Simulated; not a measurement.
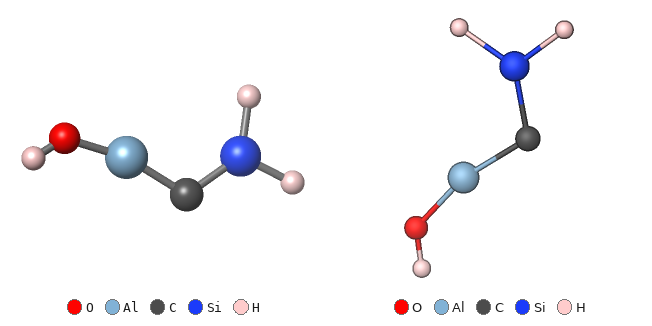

Both panels show the same species.

Description:

It has 7 atoms: 1 carbon, 3 hydrogen, 1 aluminium, 1 oxygen and 1 silicon (CH₃AlOSi). This geometry has Cs symmetry. All atoms lie on one plane. Coordination, clear cases only: 1 O bent; 1 C bent; 1 Si trigonal planar.

More results for the same structure follow; atom numbers are the same in all pictures, views and colours differ. The geometry was computed by an optimisation with PBE0-D4/def2-TZVP. No frequency run is at hand to confirm it as a minimum.

**Electronic properties**

No frequency run is at hand to confirm it as a minimum. Method: RKS PBE0-D4/def2-TZVPP.

What does the calculation give?

- HOMO energy (Kohn–Sham orbital): −6.21 eV
- LUMO energy (Kohn–Sham orbital): −1.81 eV
- HOMO–LUMO gap: 4.40 eV
- dispersion correction: −13.1 kJ/mol

**Charges**

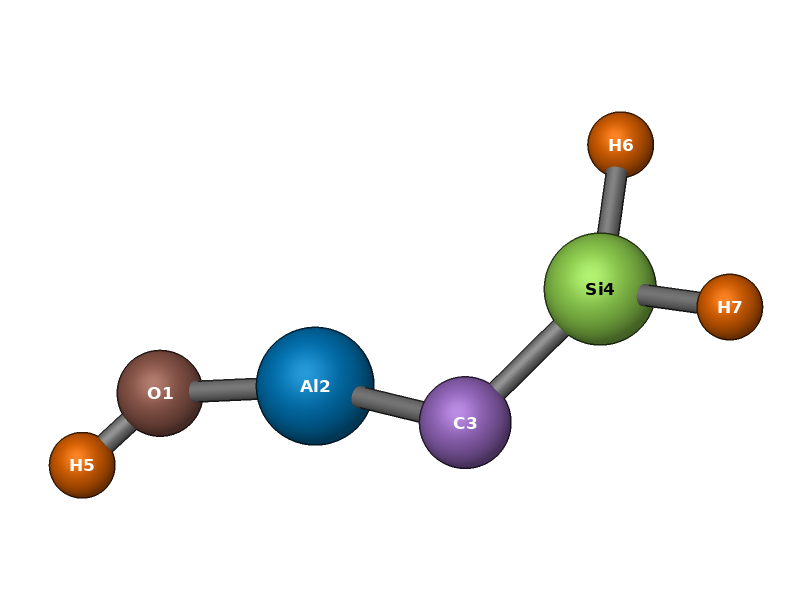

The questions are on Mulliken charges. No frequency run is at hand to confirm it as a minimum. Level of theory: RKS PBE0-D4/def2-TZVP.

Give the Mulliken charges atom by atom.

```json
{"atom": "O1", "value (e)": "−0.53"}
{"atom": "Al2", "value (e)": "0.51"}
{"atom": "C3", "value (e)": "−0.34"}
{"atom": "Si4", "value (e)": "0.07"}
{"atom": "H5", "value (e)": "0.33"}
{"atom": "H6", "value (e)": "−0.02"}
{"atom": "H7", "value (e)": "−0.02"}
```

**Dipole moment**

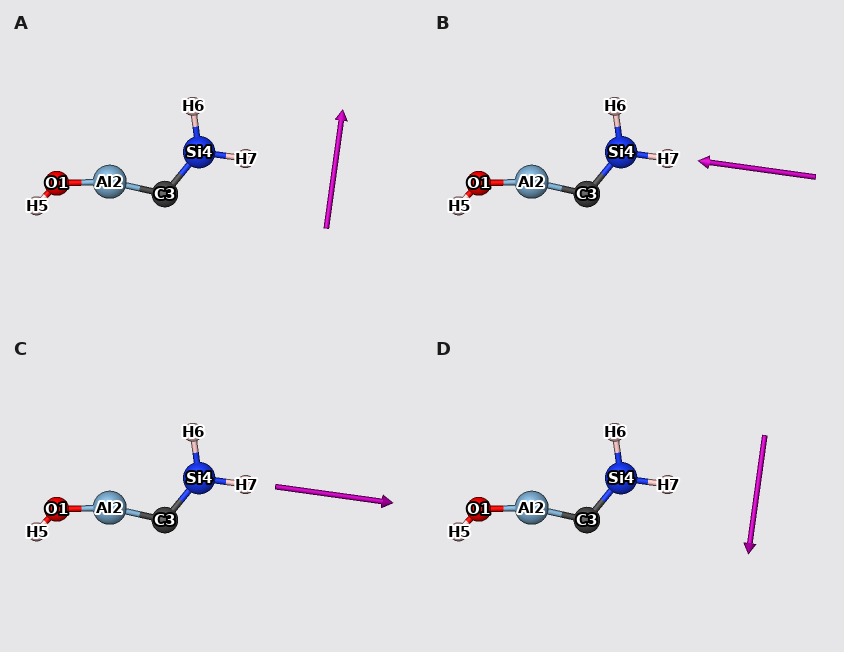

The same molecule four times, each with an arrow. No frequency run is at hand to confirm it as a minimum. Method: RKS PBE0-D4/def2-TZVP.

Question: Which arrow points along the dipole moment, from the negative to the positive end?

Answer: B. The dipole moment is 2.84 D; it points from the side of H7 to the side of H5 (the outermost atoms at the two ends).

Mulliken values depend strongly on the basis set and can even reverse the polarity of a bond.

Wall times with 7 atoms in the input: PBE0-D4/def2-TZVPP, 2.3 s; PBE0-D4/def2-TZVP, 25 s. They ran on 2 threads of Arm Neoverse V2. Launch command: `dft run in.yaml --threads 2 --pin off --events-out ev --progress --plain --max-ram 4352MiB`. Each time covers all that its run computed. The hosts were shared with other jobs. The program was a development build.
